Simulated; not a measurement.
# ZrSeS: a trial structure relaxed

Aim: relax a trial structure of ZrSeS and see where it ends.

Method: DFT PBE, scalar-relativistic, plane waves, PAW.

## (1) Starting point

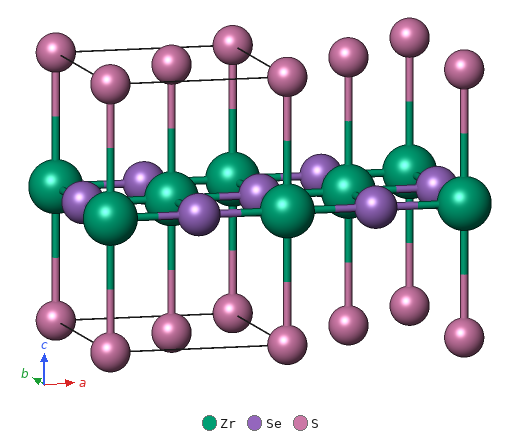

The starting structure, seen slightly off an axis (zirconium teal, selenium purple, sulfur pink). 2×1×1 cells are drawn. Atoms on the faces are drawn again on the opposite ones. The cell drawn here is the conventional one.

As a file:

```cif
data_structure
_symmetry_space_group_name_H-M 'P 1'
_symmetry_Int_Tables_number 1
_cell_length_a 3.4215
_cell_length_b 3.4215
_cell_length_c 6.6563
_cell_angle_alpha 90.000
_cell_angle_beta 90.000
_cell_angle_gamma 97.916
_cell_volume 77.18
loop_
_atom_site_label
_atom_site_type_symbol
_atom_site_fract_x
_atom_site_fract_y
_atom_site_fract_z
_atom_site_occupancy
Zr1 Zr 0.00000 0.00000 0.50000 1
Se1 Se 0.50000 0.50000 0.50000 1
S1 S 0.00000 0.00000 0.00000 1
```

The cell is invented: random cell by space group and Wyckoff sites (Cmmm, No. 65). The dimensions are guesses.

## (2) A first look at the guess

The input, input.yaml:

```yaml
crystal:
  lattice:
    - [2.24659029, -2.58058909, 0.0]
    - [2.24659029, 2.58058909, 0.0]
    - [0.0, 0.0, 6.6562946]
  atoms:
    - { symbol: Zr, position: [0.0, 0.0, 0.5] }
    - { symbol: Se, position: [0.5, 0.5, 0.5] }
    - { symbol: S, position: [0.0, 0.0, 0.0] }
basis:
  ecutwfc: 420
kpoints:
  mp_grid: { grid: [6, 6, 4] }
hamiltonian:
  xc: pbe
scf:
  occupations: { method: gaussian, width: 0.1 }
  lower_state_search: "off"
output:
  forces: true
  stress: true
  eigenvalues: true
```

Run with:

```sh
> dft run input.yaml --threads 1 --pin off --max-ram 2560MiB --backend cpu --events-out ev --progress --plain --runs-dir out
```

The log of the run:

```text
[... 35 lines left out ...]
SCF 1 converged in 7 iterations: F = -10553.536270 eV  dr2 = 4.42e-8
SCF converged after 7 iterations
Free energy (F): -10553.536270 eV
Harris-Foulkes:  -10553.536270 eV  (|F-HF|=1.24e-8)
Internal energy: -10553.522092 eV  (E = F + TS)
E sigma→0 (E₀):  -10553.529181 eV
Entropy (-TS):   -0.014178 eV (-4.726 meV/atom)
Fermi energy:    7.566815 eV
--- Per-component energies (eV) ---
  E_band       = -584.905331
  E_kinetic    = 566.988330
  E_local      = -5040.183496  (includes V_loc(G=0)·N_el)
  E_nonlocal   = -488.410711
  E_hartree    = 2309.472950
  E_xc         = -364.882356
  E_vxc        = -378.982146  (∫ρ·V_xc dr)
  E_paw        = -5464.146959  (= ΣΔE_a)
  E_vpaw       = 136.743753  (= ΣTr[D̂ρ^β])
  E_aug_tail   = -0.000563  (compensation charges beyond the density's cutoff)
  E_ewald      = -2072.359286
  E_smearing   = -0.014178  (= −TS)
  E_closure    = -0.000000  (closes the sum)
  Σ components = -10553.536270   (vs F -10553.536270, Δ=0.00e0)
--- Forces (eV/Å), atoms counted from 1 ---
  atom   1  Zr     0.00000000     0.00000000     0.00000000
  atom   2  Se    -0.00000000     0.00000000     0.00000000
  atom   3  S      0.00000000     0.00000000     0.00000000
  max |Σ_I F_I| component: 4.93e-32 eV/Å
--- Stress (GPa, compression-positive) ---
       61.173860      -0.000000       0.000000
       -0.000000       6.934239      -0.000000
        0.000000      -0.000000     -17.499053
  P = ⅓ Tr σ = 16.8697 GPa (168.697 kbar)
--- Band table (eV; the first three rows and the last of 39) ---
  k-point 0: bands = ["-42.1349", "-41.2297", "-41.2151", "-41.1929", "-41.1901", "-41.1415", "-20.5181", "-20.0387", "-20.0380", "-7.9861", "-3.8699", "3.0180", "4.4375", "4.9860", "6.2368", "6.4556", "7.2556", "7.9177", "8.1566", "8.3185", "8.3783"]
  k-point 1: bands = ["-42.1349", "-41.2297", "-41.2151", "-41.1929", "-41.1901", "-41.1415", "-20.5180", "-20.0388", "-20.0380", "-7.9839", "-3.8714", "3.2146", "4.4381", "4.9877", "5.4257", "6.2444", "7.3149", "7.9050", "8.2935", "8.5955", "9.1134"]
  k-point 2: bands = ["-42.1349", "-41.2297", "-41.2151", "-41.1929", "-41.1901", "-41.1415", "-20.5180", "-20.0388", "-20.0380", "-7.9817", "-3.8729", "3.5410", "4.4386", "4.6612", "4.9893", "6.2524", "7.3205", "7.7787", "8.2229", "8.7475", "9.5287"]
  k-point 38: bands = ["-42.1325", "-41.2099", "-41.1991", "-41.1937", "-41.1906", "-41.1092", "-20.7995", "-20.4416", "-19.9684", "-7.4095", "-2.8440", "2.6026", "4.4162", "4.7904", "5.3239", "5.8335", "6.0537", "7.1525", "7.2625", "10.1076", "10.5163"]
```

Run time: 5.4 s. Hardware: 1 thread of AMD EPYC (Zen 3), shared host; peak memory 0.4 GiB.

Read-out: pressure 16.9 GPa, largest force 0.00 eV/Å, gap on this mesh none (metal). A guess like this is first relaxed loosely on the coarse mesh.

## (3) Rough relaxation on the coarse mesh

input.yaml: that of step 2 with these lines changed.

```diff
@@ -22 +22,6 @@
   eigenvalues: true
+relax:
+  adjacent_minimum: "off"
+  f_tol: 0.04
+  max_steps: 70
+  cell: { stress_tol: 0.4 }
```

Run with:

```sh
> dft run input.yaml --threads 1 --pin off --max-ram 2560MiB --backend cpu --events-out ev --progress --plain --runs-dir out
```

The log of the run:

```text
Warning: RAYON_NUM_THREADS=1 ignored (pool sized by the plan → 1); use --threads N
Engine: dft, x86_64-unknown-linux-gnu
Pseudopotentials: kind: paw
Pseudopotential: Zr, paw, valence charge 12, recommended cutoff 420 eV (normal), Zr.paw
Pseudopotential: Se, paw, valence charge 16, recommended cutoff 420 eV (normal), Se.paw
Pseudopotential: S, paw, valence charge 6, recommended cutoff 420 eV (normal), S.paw
Functional definition: PBE
  parameter kappa = 0.804
  parameter beta = 0.06672455060314922
  exchange = pbe_x(kappa = kappa, mu = beta*pi^2/3)
  correlation = pbe_c(beta = beta)
Crystal: 3 atoms, lattice volume = 77.180 Å³
Basis set: ecut = 420 eV, 1521 PW (Γ), exchange–correlation on 48×48×90 points (8 copies of the dense FFT grid, shifted against one another)
Bands: 21, of which v1, the nominal top of the filled ones, is band 17 counted from 1 (16 counted from 0)
Symmetry: 8 space group operations
Space group: Cmmm (ITA 65), of the structure as read, at distance tolerance 4.3e-5 Å
k-points: 39 of 144
Non-local potential: Zr, projectors of the file, l = 0: 3, l = 1: 2, l = 2: 2, l = 3: 2
Non-local potential: Se, projectors of the file, l = 0: 2, l = 1: 2, l = 2: 3, l = 3: 1
Non-local potential: S, projectors of the file, l = 0: 2, l = 1: 2, l = 2: 2
PAW form: soft (Blöchl's): semilocal exchange-correlation on the pseudo side does not see the compensation charge
PAW one-centre angular grid: Zr, 590 points (default); XC on 64 Gauss nodes
PAW one-centre angular grid: Se, 590 points (default); XC on 64 Gauss nodes
PAW one-centre angular grid: S, 110 points (default); XC on 64 Gauss nodes
Initial density: superposition of atomic densities (neutral atoms: chi_scale 0, normalization atom), corrected by the library's trained network
Initial wavefunctions: pseudopotential atomic-orbital guess
Functional: x = pbe(κ = 0.804, μ = 0.2195149727645171), c = pbe(β = 0.06672455060314922)
SCF iter   1: F=—  HF=-10553.551929 eV  |F-HF|=—  |Δ(HF+E_count)|=         —  Δρ=9.31e-3  dr2=2.20e-1  ethr=1.77e-3  ⟨swp⟩=5.3  Hψ=3647  notcnv=0
preconditioner: auto → LDOS  [metal: Δε(μ)=0.014 eV  Ē_g=7.145 eV  σ=0.100 eV  W_gap=0.08  n_scr=16 (ndim 8)  ℏωp=16.9 eV  f_vac=0.039  D(μ)=2.62/eV (n_scr^D=18)  β→1.0]
SCF iter   2: F=—  HF=-10553.537367 eV  |F-HF|=—  |Δ(HF+E_count)|=   1.46e-2  Δρ=2.86e-3  dr2=9.37e-3  ethr=6.47e-4  ⟨swp⟩=1.3  Hψ=1149  notcnv=0  defer=1
SCF iter   3: F=—  HF=-10553.536451 eV  |F-HF|=—  |Δ(HF+E_count)|=   9.16e-4  Δρ=1.24e-3  dr2=3.63e-3  ethr=2.76e-5  ⟨swp⟩=2.2  Hψ=1210  notcnv=0  defer=1
SCF iter   4: F=—  HF=-10553.536199 eV  |F-HF|=—  |Δ(HF+E_count)|=   2.51e-4  Δρ=4.84e-4  dr2=5.40e-4  ethr=1.07e-5  ⟨swp⟩=1.0  Hψ=813  notcnv=0  defer=1
SCF iter   5: F=—  HF=-10553.536163 eV  |F-HF|=—  |Δ(HF+E_count)|=   3.60e-5  Δρ=1.00e-4  dr2=1.49e-5  ethr=1.59e-6  ⟨swp⟩=1.1  Hψ=818  notcnv=0  defer=1
SCF iter   6: F=—  HF=-10553.536270 eV  |F-HF|=—  |Δ(HF+E_count)|=   1.07e-4  Δρ=2.29e-5  dr2=5.11e-7  ethr=4.37e-8  ⟨swp⟩=2.1  Hψ=1341  notcnv=0  defer=1
SCF iter   7: F=-10553.536270 eV  HF=-10553.536270 eV  |F-HF|=1.24e-8  |Δ(HF+E_count)|=   1.27e-7  Δρ=6.28e-6  dr2=4.42e-8  ethr=2.94e-10  ⟨swp⟩=6.2  Hψ=3586  notcnv=0
SCF 1 converged in 7 iterations: F = -10553.536270 eV  dr2 = 4.42e-8
relax step   1: F+E_penalty+E_count = -10553.53626994 eV  Δ(F+E_penalty+E_count) = +0.000e0 eV  max|allowed force component| = 1.841e-30 eV/Å  Δτ_max = 0.0000 Å  P = +16.870 GPa  Ω = 77.180 Å³  (7 SCF iters, dr2 threshold 1.00e-7 eV, accepted)
Crystal: 3 atoms, lattice volume = 79.994 Å³
Basis set: ecut = 420 eV, 1555 PW (Γ), exchange–correlation on 48×48×90 points (8 copies of the dense FFT grid, shifted against one another)
Initial density: handed on by an earlier stage of this run
Initial wavefunctions: those handed on with the density
iter 1 solved again at ethr=2.68e-3 eV; its pass at ethr=3.10e-3 eV (dr2=9.13e-1 eV) is discarded
SCF iter   1: F=—  HF=-10554.921794 eV  |F-HF|=—  |Δ(HF+E_count)|=         —  Δρ=1.57e-2  dr2=9.15e-1  ethr=2.68e-3  ⟨swp⟩=1.0  Hψ=5098  notcnv=0
preconditioner: auto → LDOS  [metal: Δε(μ)=0.033 eV  Ē_g=7.110 eV  σ=0.100 eV  W_gap=0.18  n_scr=16 (ndim 8)  ℏωp=16.6 eV  f_vac=0.039  D(μ)=2.16/eV (n_scr^D=16)  β→1.0]
SCF iter   2: F=—  HF=-10554.845687 eV  |F-HF|=—  |Δ(HF+E_count)|=   7.61e-2  Δρ=9.76e-3  dr2=2.63e-1  ethr=2.68e-3  ⟨swp⟩=2.0  Hψ=1041  notcnv=0
SCF iter   3: F=—  HF=-10554.825622 eV  |F-HF|=—  |Δ(HF+E_count)|=   2.01e-2  Δρ=2.09e-3  dr2=3.32e-3  ethr=7.73e-4  ⟨swp⟩=1.7  Hψ=1160  notcnv=0  defer=1
SCF iter   4: F=—  HF=-10554.824697 eV  |F-HF|=—  |Δ(HF+E_count)|=   9.25e-4  Δρ=7.44e-4  dr2=3.68e-4  ethr=9.77e-6  ⟨swp⟩=2.0  Hψ=1134  notcnv=0  defer=1
SCF iter   5: F=—  HF=-10554.824750 eV  |F-HF|=—  |Δ(HF+E_count)|=   5.29e-5  Δρ=2.25e-4  dr2=4.59e-5  ethr=1.08e-6  ⟨swp⟩=2.0  Hψ=1392  notcnv=0  defer=1
SCF iter   6: F=—  HF=-10554.824865 eV  |F-HF|=—  |Δ(HF+E_count)|=   1.15e-4  Δρ=8.32e-5  dr2=5.87e-6  ethr=1.35e-7  ⟨swp⟩=2.6  Hψ=1514  notcnv=0  defer=1
SCF iter   7: F=-10554.824864 eV  HF=-10554.824865 eV  |F-HF|=7.74e-8  |Δ(HF+E_count)|=   1.81e-7  Δρ=1.42e-5  dr2=1.87e-7  ethr=8.82e-10  ⟨swp⟩=4.8  Hψ=4213  notcnv=0
SCF 2 converged in 7 iterations: F = -10554.824864 eV  dr2 = 1.87e-7
relax step   2: F+E_penalty+E_count = -10554.82486448 eV  Δ(F+E_penalty+E_count) = -1.289e0 eV  max|allowed force component| = 1.397e-31 eV/Å  Δτ_max = 0.0000 Å  P = +7.356 GPa  Ω = 79.994 Å³  energy of the carried Pulay correction = -6.229e-4 eV  (7 SCF iters, dr2 threshold 3.00e-7 eV, accepted)
Crystal: 3 atoms, lattice volume = 79.673 Å³
Basis set: ecut = 420 eV, 1541 PW (Γ), exchange–correlation on 48×48×90 points (8 copies of the dense FFT grid, shifted against one another)
iter 1 solved again at ethr=1.55e-3 eV; its pass at ethr=3.10e-3 eV (dr2=5.27e-1 eV) is discarded
SCF iter   1: F=—  HF=-10555.890950 eV  |F-HF|=—  |Δ(HF+E_count)|=         —  Δρ=1.26e-2  dr2=5.27e-1  ethr=1.55e-3  ⟨swp⟩=1.1  Hψ=6078  notcnv=0
preconditioner: auto → LDOS  [metal: Δε(μ)=0.087 eV  Ē_g=7.009 eV  σ=0.100 eV  W_gap=0.41  n_scr=16 (ndim 8)  ℏωp=16.6 eV  f_vac=0.037  D(μ)=1.95/eV (n_scr^D=16)  β→1.0]
SCF iter   2: F=—  HF=-10555.838521 eV  |F-HF|=—  |Δ(HF+E_count)|=   5.24e-2  Δρ=4.41e-3  dr2=1.99e-2  ethr=1.55e-3  ⟨swp⟩=2.2  Hψ=1043  notcnv=0
SCF iter   3: F=—  HF=-10555.836810 eV  |F-HF|=—  |Δ(HF+E_count)|=   1.71e-3  Δρ=1.62e-3  dr2=2.95e-3  ethr=5.85e-5  ⟨swp⟩=2.2  Hψ=1794  notcnv=0
SCF iter   4: F=—  HF=-10555.836004 eV  |F-HF|=—  |Δ(HF+E_count)|=   8.06e-4  Δρ=2.96e-4  dr2=9.05e-5  ethr=8.67e-6  ⟨swp⟩=2.0  Hψ=1137  notcnv=0
SCF iter   5: F=—  HF=-10555.836081 eV  |F-HF|=—  |Δ(HF+E_count)|=   7.68e-5  Δρ=7.83e-5  dr2=4.71e-6  ethr=2.66e-7  ⟨swp⟩=2.0  Hψ=1442  notcnv=0
SCF iter   6: F=—  HF=-10555.836079 eV  |F-HF|=—  |Δ(HF+E_count)|=   1.56e-6  Δρ=2.95e-5  dr2=4.91e-7  ethr=8.82e-10  ⟨swp⟩=8.4  Hψ=4841  notcnv=0
SCF iter   7: F=-10555.836080 eV  HF=-10555.836080 eV  |F-HF|=5.31e-9  |Δ(HF+E_count)|=   4.37e-7  Δρ=8.58e-6  dr2=7.26e-8  ethr=8.82e-10  ⟨swp⟩=5.4  Hψ=3444  notcnv=0
SCF 3 converged in 7 iterations: F = -10555.836080 eV  dr2 = 7.26e-8
relax step   3: F+E_penalty+E_count = -10555.83607969 eV  Δ(F+E_penalty+E_count) = -1.011e0 eV  max|allowed force component| = 1.072e-30 eV/Å  Δτ_max = 0.0000 Å  P = +1.791 GPa  Ω = 79.673 Å³  energy of the carried Pulay correction = -8.537e-4 eV  (7 SCF iters, dr2 threshold 3.00e-7 eV, accepted)
[... from here on, the SCF cycles and remarks between the steps are left out ...]
relax step   4: F+E_penalty+E_count = -10556.59292940 eV  Δ(F+E_penalty+E_count) = -7.568e-1 eV  max|allowed force component| = 1.578e-30 eV/Å  Δτ_max = 0.0000 Å  P = -0.651 GPa  Ω = 77.847 Å³  energy of the carried Pulay correction = -8.212e-4 eV  (7 SCF iters, dr2 threshold 3.00e-7 eV, accepted)
relax step   5: F+E_penalty+E_count = -10557.26989996 eV  Δ(F+E_penalty+E_count) = -6.770e-1 eV  max|allowed force component| = 5.588e-31 eV/Å  Δτ_max = 0.0000 Å  P = -1.198 GPa  Ω = 75.313 Å³  energy of the carried Pulay correction = -6.564e-4 eV  (7 SCF iters, dr2 threshold 3.00e-7 eV, accepted)
relax step   6: F+E_penalty+E_count = -10557.83018310 eV  Δ(F+E_penalty+E_count) = -5.603e-1 eV  max|allowed force component| = 2.301e-31 eV/Å  Δτ_max = 0.0000 Å  P = +0.180 GPa  Ω = 72.566 Å³  energy of the carried Pulay correction = -4.348e-4 eV  (7 SCF iters, dr2 threshold 3.00e-7 eV, accepted)
relax step   7: F+E_penalty+E_count = -10558.18123182 eV  Δ(F+E_penalty+E_count) = -3.510e-1 eV  max|allowed force component| = 4.339e-30 eV/Å  Δτ_max = 0.0000 Å  P = -0.923 GPa  Ω = 74.184 Å³  energy of the carried Pulay correction = -9.369e-4 eV  (7 SCF iters, dr2 threshold 3.00e-7 eV, accepted)
relax step   8: F+E_penalty+E_count = -10558.19490160 eV  Δ(F+E_penalty+E_count) = -1.367e-2 eV  max|allowed force component| = 9.861e-31 eV/Å  Δτ_max = 0.0000 Å  P = +0.015 GPa  Ω = 73.523 Å³  energy of the carried Pulay correction = -9.380e-4 eV  (5 SCF iters, dr2 threshold 3.00e-7 eV, accepted)
relax step   9: F+E_penalty+E_count = -10558.20432814 eV  Δ(F+E_penalty+E_count) = -9.427e-3 eV  max|allowed force component| = 5.588e-31 eV/Å  Δτ_max = 0.0000 Å  P = +0.181 GPa  Ω = 73.523 Å³  stress off target by 4.67e-1 GPa  SCF on the basis re-selected at this cell (its energy is not comparable with the rows above)  (5 SCF iters)
relax step  10: F+E_penalty+E_count = -10558.20477199 eV  Δ(F+E_penalty+E_count) = -4.439e-4 eV  max|allowed force component| = 2.835e-31 eV/Å  Δτ_max = 0.0000 Å  P = -0.004 GPa  Ω = 73.684 Å³  energy of the carried Pulay correction = -1.543e-5 eV  (4 SCF iters, dr2 threshold 3.00e-7 eV, accepted)
iter 1 solved again at ethr=1.54e-7 eV; its pass at ethr=3.10e-3 eV (dr2=5.22e-5 eV) is discarded
SCF iter   1: F=—  HF=-10558.204267 eV  |F-HF|=—  |Δ(HF+E_count)|=         —  Δρ=1.57e-4  dr2=4.38e-7  ethr=1.54e-7  ⟨swp⟩=3.1  Hψ=5647  notcnv=0
preconditioner: auto → LDOS  [metal: Δε(μ)=0.062 eV  Ē_g=7.248 eV  σ=0.100 eV  W_gap=0.33  n_scr=18 (ndim 8)  ℏωp=17.3 eV  f_vac=0.035  D(μ)=1.45/eV (n_scr^D=6)  β→1.0]
SCF iter   2: F=—  HF=-10558.204783 eV  |F-HF|=—  |Δ(HF+E_count)|=   5.16e-4  Δρ=4.02e-6  dr2=1.41e-8  ethr=1.29e-9  ⟨swp⟩=2.1  Hψ=1410  notcnv=0
SCF iter   3: F=—  HF=-10558.204783 eV  |F-HF|=—  |Δ(HF+E_count)|=   1.11e-9  Δρ=1.33e-6  dr2=1.83e-9  ethr=5.65e-12  ⟨swp⟩=6.2  Hψ=3730  notcnv=0
SCF iter   4: F=-10558.204783 eV  HF=-10558.204783 eV  |F-HF|=8.19e-10  |Δ(HF+E_count)|=   2.38e-9  Δρ=5.68e-7  dr2=2.75e-10  ethr=5.38e-12  ⟨swp⟩=4.1  Hψ=2917  notcnv=0
SCF 11 converged in 4 iterations: F = -10558.204783 eV  dr2 = 2.75e-10
relax step  11: F+E_penalty+E_count = -10558.20478317 eV  Δ(F+E_penalty+E_count) = -1.118e-5 eV  max|allowed force component| = 1.282e-30 eV/Å  Δτ_max = 0.0000 Å  P = -0.004 GPa  Ω = 73.684 Å³  stress off target by 1.39e-2 GPa  SCF on the basis re-selected at this cell (its energy is not comparable with the rows above)  (4 SCF iters)
basis re-selected at this cell: Δ(F+E_penalty+E_count) = -1.118e-5 eV, ΔP = -0.000 GPa vs the last step (what re-selecting the basis moved, of the pressure what is left beyond the Pulay correction that the steps carried, after the strain that the cell walked since its last selection, with what the two solves' SCF thresholds leave and, on support functions, any second-order correction that the steps lacked; it is no measure of the basis error at this ecutwfc). This SCF's stress stands 1.39e-2 GPa from its target on what of the cell is left free (relax.cell.stress_tol is 4.00e-1 GPa) and its largest allowed force component is 1.28e-30 eV/Å (relax.f_tol is 4.00e-2 eV/Å): within both
SCF converged after 4 iterations
Free energy (F): -10558.204783 eV
Harris-Foulkes:  -10558.204783 eV  (|F-HF|=8.19e-10)
Internal energy: -10558.197537 eV  (E = F + TS)
E sigma→0 (E₀):  -10558.201160 eV
Entropy (-TS):   -0.007246 eV (-2.415 meV/atom)
Fermi energy:    7.788940 eV
--- Per-component energies (eV) ---
  E_band       = -550.553954
  E_kinetic    = 557.675667
  E_local      = -3808.784202  (includes V_loc(G=0)·N_el)
  E_nonlocal   = -489.353677
  E_hartree    = 1715.797290
  E_xc         = -363.067065
  E_vxc        = -376.603486  (∫ρ·V_xc dr)
  E_paw        = -5464.812380  (= ΣΔE_a)
  E_vpaw       = 134.918374  (= ΣTr[D̂ρ^β])
  E_aug_tail   = -0.000564  (compensation charges beyond the density's cutoff)
  E_ewald      = -2705.652607
  E_smearing   = -0.007246  (= −TS)
  E_closure    = -0.000000  (closes the sum)
  Σ components = -10558.204783   (vs F -10558.204783, Δ=0.00e0)
--- Forces (eV/Å), atoms counted from 1 ---
  atom   1  Zr    -0.00000000     0.00000000     0.00000000
  atom   2  Se     0.00000000     0.00000000     0.00000000
  atom   3  S     -0.00000000    -0.00000000     0.00000000
  max |Σ_I F_I| component: 2.07e-30 eV/Å
--- Stress (GPa, compression-positive) ---
        0.013877       0.000000       0.000000
        0.000000      -0.013519       0.000000
        0.000000       0.000000      -0.013739
  P = ⅓ Tr σ = -0.0045 GPa (-0.045 kbar)
--- Band table (eV; the first three rows and the last of 39) ---
  k-point 0: bands = ["-41.6385", "-39.6712", "-39.6574", "-39.6127", "-39.6127", "-39.6021", "-19.6764", "-19.6763", "-19.5893", "-5.5372", "-3.7832", "4.8507", "5.8520", "5.8524", "6.7738", "7.7803", "7.8469", "7.8471", "8.7225", "9.0746", "9.0754"]
  k-point 1: bands = ["-41.6383", "-39.6712", "-39.6574", "-39.6127", "-39.6127", "-39.6021", "-19.6761", "-19.6761", "-19.6023", "-5.4561", "-3.5951", "4.2694", "5.9268", "5.9271", "6.5290", "6.8100", "6.9945", "6.9947", "8.7330", "10.3807", "10.3812"]
  k-point 2: bands = ["-41.6381", "-39.6712", "-39.6574", "-39.6127", "-39.6127", "-39.6021", "-19.6758", "-19.6758", "-19.6152", "-5.3817", "-3.3681", "3.5976", "5.8901", "6.1152", "6.1152", "6.4046", "6.4051", "6.8471", "8.7436", "10.7424", "11.4779"]
  k-point 38: bands = ["-41.6313", "-39.6679", "-39.6566", "-39.6128", "-39.6127", "-39.6030", "-19.7536", "-19.7536", "-19.5997", "-4.9190", "-2.9301", "3.8310", "4.4389", "4.4400", "5.0614", "5.0618", "6.2535", "10.5479", "10.6233", "10.8275", "10.8749"]
--- Relaxed structure (9 steps of the walk, 9 accepted, 2 SCFs on fresh bases) ---
  F+E_penalty+E_count = -10558.20478317 eV   max|allowed force component| = 1.282e-30 eV/Å   (the final SCF, on the basis selected at the relaxed cell)
  cell:  # Å, volume = 73.6841 Å³
    - [2.7403726354166578, -2.7410223763801804, 2.8788417792426057e-17]
    - [2.7403726354166578, 2.7410223763801804, -2.8788417792426057e-17]
    - [5.19390137150929e-33, -7.425598699026874e-17, 4.904800820490659]
  atoms:
    - { symbol: Zr, position: [7.703719777548943e-34, 0.0, 0.49999999999999994] }
    - { symbol: Se, position: [0.5, 0.5, 0.49999999999999994] }
    - { symbol: S, position: [7.057775168023987e-36, 7.482921528992081e-36, 5.505852879926641e-69] }
```

It took 94 s on 1 thread of AMD EPYC (Zen 3), shared host; peak memory 0.42 GiB.

The steps of the relaxation:

| step | energy from step 1 (eV/cell) | largest force component (eV/Å) | pressure (GPa) | volume (Å³) |
| --- | --- | --- | --- | --- |
| 1 | 0.0000 | 0.0000 | 16.87 | 77.18 |
| 2 | -1.2886 | 0.0000 | 7.36 | 79.99 |
| 3 | -2.2998 | 0.0000 | 1.79 | 79.67 |
| 4 | -3.0567 | 0.0000 | -0.65 | 77.85 |
| 5 | -3.7336 | 0.0000 | -1.20 | 75.31 |
| 6 | -4.2939 | 0.0000 | 0.18 | 72.57 |
| 7 | -4.6450 | 0.0000 | -0.92 | 74.18 |
| 8 | -4.6586 | 0.0000 | 0.02 | 73.52 |
| 9 | -4.6681 | 0.0000 | 0.18 | 73.52 |
| 10 | -4.6685 | 0.0000 | 0.00 | 73.68 |
| 11 | -4.6685 | 0.0000 | 0.00 | 73.68 |

Step 1 is the start. Steps 9, 11 each repeat the geometry before them on a plane-wave basis chosen anew, so the energy can jump there without any move.

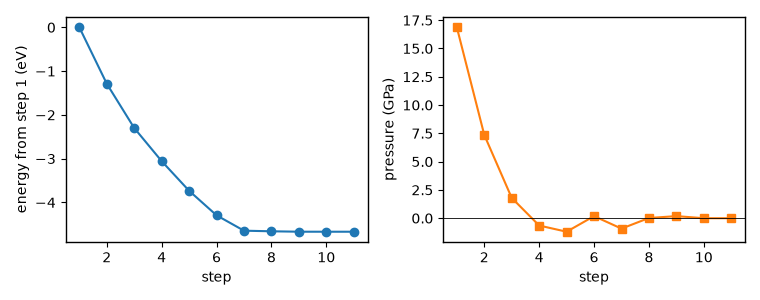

Energy and pressure along the relaxation.

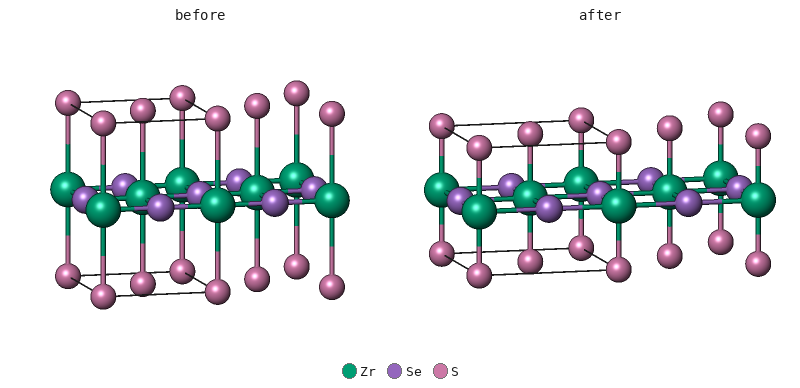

Before and after, at one scale.

Lengths and angles in the start's conventional setting:

|  | before | after | change |
| --- | --- | --- | --- |
| a (Å) | 4.493 | 5.481 | +22.0 % |
| b (Å) | 5.161 | 5.482 | +6.2 % |
| c (Å) | 6.656 | 4.905 | -26.3 % |
| volume (Å³/atom) | 25.73 | 24.56 | -4.5 % |
| shortest distance (Å) | 2.247 | 2.452 | +9.2 % |
| space group (0.01 Å) | Cmmm | P4/mmm | changed |

Forces and stress were held to the start's 8 operations: a distortion of lower symmetry was not tested.

(Part 1 of 2 ends here.)
